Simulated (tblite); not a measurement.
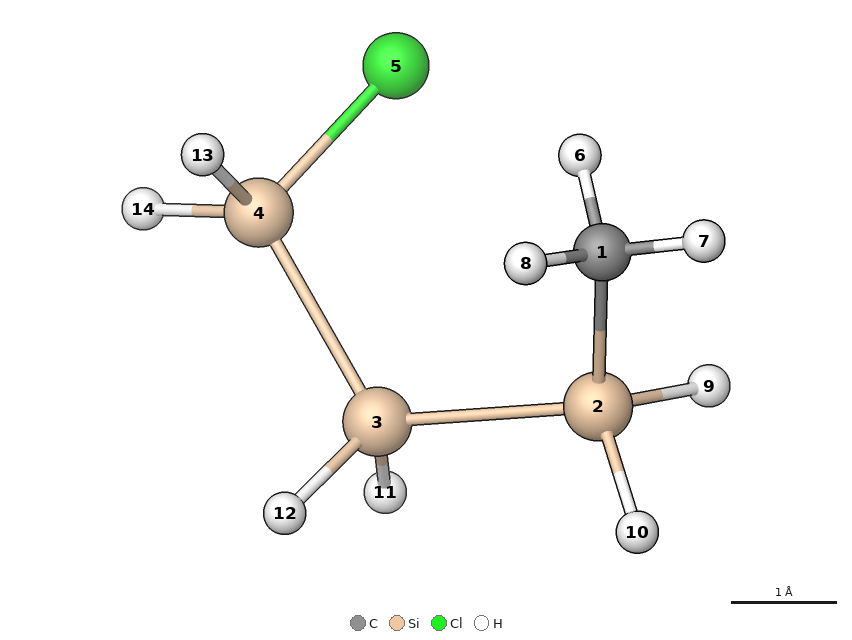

Orthographic view with a scale bar. The computed structure is the end point of a GFN2-xTB optimisation. A GFN2-xTB frequency run at this geometry shows a minimum.

Give an XYZ file in the frame of the picture: x to the right, y up, z towards the viewer, origin at the mean of the atomic positions.

```xyz
14
CH9ClSi3
C    1.39   0.53   1.44
Si   1.35  -0.95   0.24
Si  -0.77  -1.09  -0.72
Si  -1.91   0.91  -0.98
Cl  -0.59   2.32  -1.65
H    1.17   1.46   0.91
H    2.36   0.64   1.90
H    0.65   0.42   2.23
H    2.41  -0.75  -0.76
H    1.72  -2.15   1.00
H   -0.69  -1.77  -2.02
H   -1.66  -1.97   0.06
H   -2.44   1.47   0.27
H   -3.01   0.95  -1.93
```

The GFN2-xTB harmonic vibrations run behind this (14 atoms in its input) took 0.56 s on one thread of Arm Neoverse V1, with a peak memory of 0.18 GiB. The host was shared with other jobs.
